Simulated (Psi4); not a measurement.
**CH₃Cl₂Si: single-point calculation**

CH₃Cl₂Si, multiplicity 2, SMILES [CH2][SiH](Cl)Cl, computed with PBE0/6-311+G**, UKS (Psi4 1.11).

The geometry comes from this level: PBE0-D4/def2-TZVP.

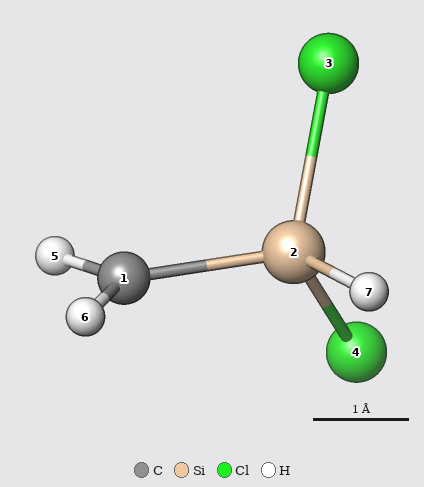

Figure 1. The input geometry (ball-and-stick view, seen at a tilt; atoms are numbered from 1 in the order of the input).

### Summary

```tsv
quantity	value
outcome	converged
total energy	−1249.411913 hartree
basis functions	130
⟨S²⟩	0.754
dipole moment	2.28 D
hardware	1 thread of Intel Xeon @ 2.50GHz (Skylake/Cascade Lake), 64 GiB of memory available, shared host
wall time	15 s
peak memory	0.7 GiB
```

### Input file (input.inp)
```
memory 1600 mb

molecule mol {
  0 2
  C     -0.692700     0.892600     0.197500
  Si     0.466300    -0.499500    -0.003900
  Cl     1.593800    -0.235400    -1.694300
  Cl    -0.574000    -2.252500    -0.209200
  H     -1.447700     1.127200    -0.545500
  H     -0.668800     1.540600     1.067500
  H      1.384500    -0.641000     1.142000
  symmetry c1
}

set {
  basis 6-311+G**
  reference uks
  scf_type df
  guess sad
}

e, wfn = energy("pbe0", return_wfn=True)
print_variables()
```

Command:
```bash
psi4 input.inp input.out -n 1
```

### What the program printed
```
Psi4 1.11 release

   => Loading Basis Set <=

    Name: 6-311+G**
    Role: ORBITAL
    Keyword: BASIS

         ---------------------------------------------------------
                                   SCF
                              UKS Reference
                        1 Threads,   1525 MiB Core
         ---------------------------------------------------------

  ==> Geometry <==

    Molecular point group: c1
    Full point group: C1

    Geometry (in Angstrom), charge = 0, multiplicity = 2:

       Center              X                  Y                   Z               Mass
    ------------   -----------------  -----------------  -----------------  -----------------
         C           -1.043837007160     1.673732480111     0.752009916149    12.000000000000
         SI           0.115162992840     0.281632480111     0.550609916149    27.976926534650
         CL           1.242662992840     0.545732480111    -1.139790083851    34.968852682000
         CL          -0.925137007160    -1.471367519889     0.345309916149    34.968852682000
         H           -1.798837007160     1.908332480111     0.009009916149     1.007825032230
         H           -1.019937007160     2.321732480111     1.622009916149     1.007825032230
         H            1.033362992840     0.140132480111     1.696509916149     1.007825032230

  Running in c1 symmetry.

  Rotational constants: A =      0.14999  B =      0.08187  C =      0.05809 [cm^-1]
  Rotational constants: A =   4496.68130  B =   2454.46534  C =   1741.35205 [MHz]
  Nuclear repulsion =  261.789143782980091

  Charge       = 0
  Multiplicity = 2
  Electrons    = 57
  Nalpha       = 29
  Nbeta        = 28

  ==> Algorithm <==

  SCF Algorithm Type is DF.
  DIIS enabled.
  MOM disabled.
  Fractional occupation disabled.
  Guess Type is SAD.
  Energy threshold   = 1.00e-06
  Density threshold  = 1.00e-06
  Integral threshold = 1.00e-12

  ==> Primary Basis <==

  Basis Set: 6-311+G**
    Blend: 6-311+G**
    Number of shells: 64
    Number of basis functions: 130
    Number of Cartesian functions: 134
    Spherical Harmonics?: true
    Max angular momentum: 2

  ==> DFT Potential <==

   => LibXC <=

    Version 7.1.2

   => Composite Functional: PBE0 <=

    PBE0 Hyb-GGA Exchange-Correlation Functional

    Deriv               =              1
    GGA                 =           TRUE
    Meta                =          FALSE

    Exchange Hybrid     =           TRUE
    MP2 Hybrid          =          FALSE

   => Exchange Functionals <=

    0.7500   Perdew, Burke & Ernzerhof

   => Exact (HF) Exchange <=

    0.2500               HF

   => Correlation Functionals <=

    1.0000   Perdew, Burke & Ernzerhof

   => LibXC Density Thresholds  <==

    XC_HYB_GGA_XC_PBEH:  1.00E-15

   => Molecular Quadrature <=

    Radial Scheme          =       TREUTLER
    Pruning Scheme         =           NONE
    Nuclear Scheme         =       TREUTLER

    Blocking Scheme        =         OCTREE
    BS radius alpha        =              1
    Pruning alpha          =              1
    Radial Points          =             75
    Spherical Points       =            302
    Total Points           =         152374
    Total Blocks           =           1239
    Max Points             =            256
    Max Functions          =            120
    Weights Tolerance      =       1.00E-15

   => Loading Basis Set <=

    Name: (6-311+G** AUX)
    Role: JKFIT
    Keyword: DF_BASIS_SCF

  ==> Integral Setup <==

  DFHelper Memory: AOs need 0.082 GiB; user supplied 0.722 GiB.
  SCF_SUBTYPE=INCORE selected. In-core MEM_DF algorithm will be used.
  Using in-core AOs.

  ==> MemDFJK: Density-Fitted J/K Matrices <==

    J tasked:                   Yes
    K tasked:                   Yes
    wK tasked:                   No
    Memory [MiB]:               739
    Algorithm:                 Core
    Schwarz Cutoff:           1E-12
    Mask sparsity (%):       5.6213
    Fitting Condition:        1E-10

   => Auxiliary Basis Set <=

  Basis Set: (6-311+G** AUX)
    Blend: HEAVY-AUG-CC-PVTZ-JKFIT
    Number of shells: 186
    Number of basis functions: 632
    Number of Cartesian functions: 776
    Spherical Harmonics?: true
    Max angular momentum: 4

  Cached 100.0% of DFT collocation blocks in 0.395 [GiB].

  Minimum eigenvalue in the overlap matrix is 8.3332546181E-04.
  Reciprocal condition number of the overlap matrix is 1.0427016384E-04.
    Using symmetric orthogonalization.

  ==> Pre-Iterations <==

  SCF Guess: Superposition of Atomic Densities via on-the-fly atomic UHF (no occupation information).

   -------------------------
    Irrep   Nso     Nmo
   -------------------------
     A        130     130
   -------------------------
    Total     130     130
   -------------------------

  ==> Iterations <==

                           Total Energy        Delta E     RMS |[F,P]|

   @DF-UKS iter SAD: -1249.06213321374685   -1.24906e+03   0.00000e+00
   @DF-UKS iter   1: -1249.07944057811551   -1.73074e-02   5.92247e-03 DIIS/ADIIS
   @DF-UKS iter   2: -1248.82055336585472    2.58887e-01   6.87248e-03 DIIS/ADIIS
   @DF-UKS iter   3: -1249.40425337978377   -5.83700e-01   8.14061e-04 DIIS/ADIIS
   @DF-UKS iter   4: -1249.41064055607717   -6.38718e-03   3.50172e-04 DIIS/ADIIS
   @DF-UKS iter   5: -1249.41176453093590   -1.12397e-03   1.05567e-04 DIIS/ADIIS
   @DF-UKS iter   6: -1249.41188967692824   -1.25146e-04   4.04901e-05 DIIS
   @DF-UKS iter   7: -1249.41191057388846   -2.08970e-05   1.24905e-05 DIIS
   @DF-UKS iter   8: -1249.41191253905299   -1.96516e-06   3.62289e-06 DIIS
   @DF-UKS iter   9: -1249.41191276411473   -2.25062e-07   1.11191e-06 DIIS
   @DF-UKS iter  10: -1249.41191278244401   -1.83293e-08   2.95406e-07 DIIS
  Energy and wave function converged.

  ==> Post-Iterations <==

   Electrons on quadrature grid:
      Nalpha   =   28.9999922572 ; deviation = -7.743e-06
      Nbeta    =   27.9999948773 ; deviation = -5.123e-06
      Ntotal   =   56.9999871345 ; deviation = -1.287e-05

   @Spin Contamination Metric:   4.041817580E-03
   @S^2 Expected:                7.500000000E-01
   @S^2 Observed:                7.540418176E-01
   @S   Expected:                5.000000000E-01
   @S   Observed:                5.000000000E-01

    Orbital Energies [Eh]
    ---------------------

    Alpha Occupied:

       1A   -101.732640     2A   -101.732593     3A    -66.318103
       4A    -10.264907     5A     -9.543528     6A     -9.543478
       7A     -7.278094     8A     -7.278053     9A     -7.271970
      10A     -7.271922    11A     -7.271678    12A     -7.271627
      13A     -5.400382    14A     -3.736721    15A     -3.734846
      16A     -3.732088    17A     -0.879560    18A     -0.851756
      19A     -0.741938    20A     -0.556532    21A     -0.476261
      22A     -0.436490    23A     -0.428350    24A     -0.416939
      25A     -0.361199    26A     -0.356698    27A     -0.343162
      28A     -0.338416    29A     -0.286341

    Alpha Virtual:

      30A      0.000526    31A      0.001480    32A      0.016945
      33A      0.019281    34A      0.038556    35A      0.055475
      36A      0.064448    37A      0.071764    38A      0.078128
      39A      0.082509    40A      0.086501    41A      0.099278
      42A      0.105463    43A      0.119847    44A      0.126813
      45A      0.142954    46A      0.143624    47A      0.144910
      48A      0.159388    49A      0.166464    50A      0.188420
      51A      0.218814    52A      0.254934    53A      0.260183
      54A      0.308520    55A      0.372846    56A      0.399879
      57A      0.402931    58A      0.423861    59A      0.431601
      60A      0.442449    61A      0.495065    62A      0.520006
      63A      0.524888    64A      0.526623    65A      0.538922
      66A      0.580075    67A      0.607354    68A      0.637072
      69A      0.676662    70A      0.712027    71A      0.739798
      72A      0.775422    73A      0.818452    74A      0.857963
      75A      0.869174    76A      0.875379    77A      0.879176
      78A      0.886967    79A      0.922338    80A      0.937215
      81A      0.948312    82A      0.973369    83A      1.030269
      84A      1.033586    85A      1.213391    86A      1.217790
      87A      1.299312    88A      1.338405    89A      1.356670
      90A      1.407514    91A      1.447746    92A      1.466349
      93A      1.507758    94A      1.556492    95A      1.722700
      96A      1.760970    97A      1.795188    98A      1.901751
      99A      2.030404   100A      2.149716   101A      2.288087
     102A      2.297939   103A      2.300384   104A      2.316184
     105A      2.429747   106A      2.430075   107A      2.506136
     108A      2.515702   109A      2.539453   110A      2.673414
     111A      2.692731   112A      2.750368   113A      3.241285
     114A      3.727641   115A      5.593360   116A      9.713085
     117A      9.774622   118A     11.390574   119A     11.418364
     120A     11.509383   121A     23.866374   122A     25.909811
     123A     25.929874   124A     25.947321   125A     26.011378
     126A     26.253621   127A     26.348184   128A    141.203603
     129A    215.901948   130A    215.977525

    Beta Occupied:

       1A   -101.732386     2A   -101.732327     3A    -66.318262
       4A    -10.250787     5A     -9.543273     6A     -9.543210
       7A     -7.277648     8A     -7.277574     9A     -7.271578
      10A     -7.271519    11A     -7.271397    12A     -7.271333
      13A     -5.400575    14A     -3.736651    15A     -3.735040
      16A     -3.732521    17A     -0.877587    18A     -0.850073
      19A     -0.699996    20A     -0.552209    21A     -0.467430
      22A     -0.431289    23A     -0.421195    24A     -0.414122
      25A     -0.357377    26A     -0.353102    27A     -0.340943
      28A     -0.334872

    Beta Virtual:

      29A     -0.116618    30A      0.001350    31A      0.005556
      32A      0.021798    33A      0.028980    34A      0.040315
      35A      0.062179    36A      0.067011    37A      0.073009
      38A      0.081747    39A      0.084077    40A      0.089227
      41A      0.106726    42A      0.109623    43A      0.123168
      44A      0.133565    45A      0.146249    46A      0.147527
      47A      0.149120    48A      0.164229    49A      0.170291
      50A      0.197856    51A      0.223091    52A      0.255449
      53A      0.262260    54A      0.313758    55A      0.375773
      56A      0.401534    57A      0.408696    58A      0.426508
      59A      0.445235    60A      0.449825    61A      0.496360
      62A      0.521439    63A      0.525633    64A      0.531211
      65A      0.543187    66A      0.620038    67A      0.622012
      68A      0.642714    69A      0.690265    70A      0.719849
      71A      0.746172    72A      0.800460    73A      0.823811
      74A      0.860037    75A      0.870320    76A      0.877086
      77A      0.880549    78A      0.888607    79A      0.925685
      80A      0.939612    81A      0.952939    82A      0.976288
      83A      1.033093    84A      1.068523    85A      1.218495
      86A      1.219904    87A      1.301526    88A      1.358320
      89A      1.365807    90A      1.411053    91A      1.464863
      92A      1.483515    93A      1.508603    94A      1.559955
      95A      1.739476    96A      1.789647    97A      1.826588
      98A      1.938735    99A      2.030448   100A      2.154068
     101A      2.288946   102A      2.298837   103A      2.300980
     104A      2.317370   105A      2.431019   106A      2.432022
     107A      2.510142   108A      2.519846   109A      2.544225
     110A      2.677014   111A      2.696707   112A      2.827025
     113A      3.258716   114A      3.750419   115A      5.593922
     116A      9.713540   117A      9.775069   118A     11.390912
     119A     11.418306   120A     11.509379   121A     23.881087
     122A     25.910166   123A     25.930119   124A     25.947636
     125A     26.011834   126A     26.254275   127A     26.348627
     128A    141.203455   129A    215.902180   130A    215.977757

    Final Occupation by Irrep:
              A
    DOCC [    28 ]
    SOCC [     1 ]
    NA   [    29 ]
    NB   [    28 ]

  @DF-UKS Final Energy: -1249.41191278244401

   => Energetics <=

    Nuclear Repulsion Energy =            261.7891437829800907
    One-Electron Energy =               -2246.4274703703413252
    Two-Electron Energy =                 798.3240159467925423
    DFT Exchange-Correlation Energy =     -63.0976021418752921
    Empirical Dispersion Energy =           0.0000000000000000
    VV10 Nonlocal Energy =                  0.0000000000000000
    Total Energy =                      -1249.4119127824440056

  UHF NO Occupations:
  HONO-2 :   27  A 1.9997505
  HONO-1 :   28  A 1.9985903
  HONO-0 :   29  A 1.0000000
  LUNO+0 :   30  A 0.0014097
  LUNO+1 :   31  A 0.0002495
  LUNO+2 :   32  A 0.0002176
  LUNO+3 :   33  A 0.0001276

Computation Completed

Properties will be evaluated at   0.000000,   0.000000,   0.000000 [a0]

Properties computed using the SCF density matrix

 Multipole Moments:

 ------------------------------------------------------------------------------------
     Multipole            Electronic (a.u.)      Nuclear  (a.u.)        Total (a.u.)
 ------------------------------------------------------------------------------------

 L = 1.  Multiply by 2.5417464519 to convert [e a0] to [Debye]
 Dipole X            :          1.7184460           -1.9619314           -0.2434854
 Dipole Y            :         -4.2841958            4.9504236            0.6662278
 Dipole Z            :         -3.3105897            3.8587550            0.5481654
 Magnitude           :                                                    0.8964541

 ------------------------------------------------------------------------------------

	total time  =         14 seconds =       0.23 minutes

  Variable Map:
  ----------------------------------------------------------------------------
  "CURRENT ENERGY"              =>   -1249.411912782444
  "CURRENT REFERENCE ENERGY"    =>   -1249.411912782444
  "DD SOLVATION ENERGY"         =>       0.000000000000
  "DFT FUNCTIONAL TOTAL ENERGY" =>   -1249.411912782444
  "DFT TOTAL ENERGY"            =>   -1249.411912782444
  "DFT VV10 ENERGY"             =>       0.000000000000
  "DFT XC ENERGY"               =>     -63.097602141875
  "GRID ELECTRONS ALPHA"        =>      28.999992257208
  "GRID ELECTRONS BETA"         =>      27.999994877328
  "GRID ELECTRONS TOTAL"        =>      56.999987134536
  "NUCLEAR REPULSION ENERGY"    =>     261.789143782980
  "ONE-ELECTRON ENERGY"         =>   -2246.427470370341
  "PCM POLARIZATION ENERGY"     =>       0.000000000000
  "PE ENERGY"                   =>       0.000000000000
  "SCF ITERATION ENERGY"        =>   -1249.411912782444
  "SCF ITERATIONS"              =>      10.000000000000
  "SCF TOTAL ENERGY"            =>   -1249.411912782444
  "TWO-ELECTRON ENERGY"         =>     798.324015946793
  "XC GRID RADIAL POINTS"       =>      75.000000000000
  "XC GRID SPHERICAL POINTS"    =>     302.000000000000
  "XC GRID TOTAL POINTS"        =>  152374.000000000000

  Array Variable Map:
  ----------------------------------------------------------------------------
  "CURRENT DIPOLE"              =>      -0.243485406625 ... 0.548165365704 1 by 3
  "SCF DIPOLE"                  =>      -0.243485406625 ... 0.548165365704 1 by 3
  "SCF TOTAL ENERGIES"          =>   -1249.062133213747 ... -1249.411912782444 1 by 11

    Psi4 run time: 0:00:13.39
```
